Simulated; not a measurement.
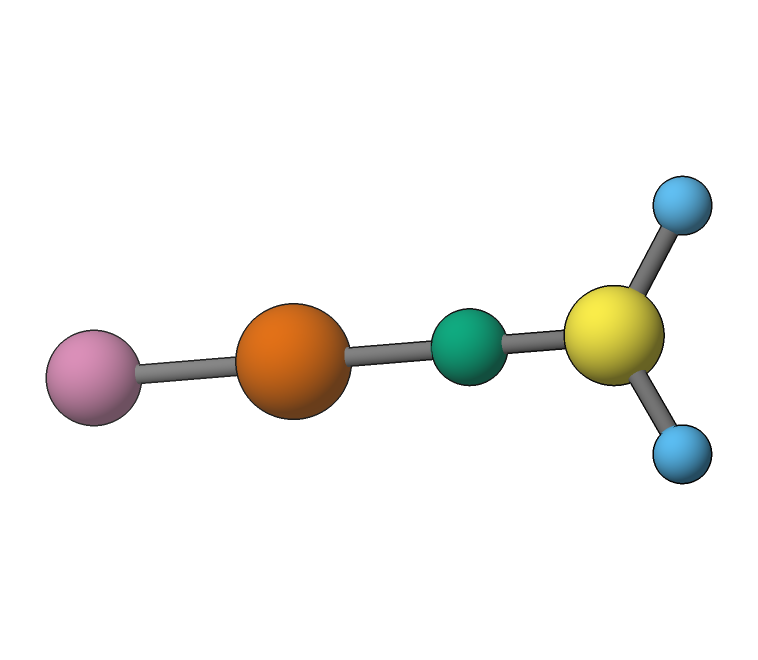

Source: calculation with the program.

The picture shows a molecular structure as a ball-and-stick model. Every bond is drawn as one stick, whatever its order. Colours: silicon yellow, oxygen teal, magnesium orange, chlorine pink, hydrogen blue.

Charge +1, singlet.

What does the picture show?

Formula ClH2MgOSi(+). All atoms lie on one plane. Coordination: 1 Si trigonal planar; 1 O linear; 1 Mg linear.

A run of the PBE0-D4/def2-TZVP calculation behind this (6 atoms in its input) took 25 s on 2 threads of Intel Xeon Platinum 8259CL. The host was shared with other jobs. The program was a development build.
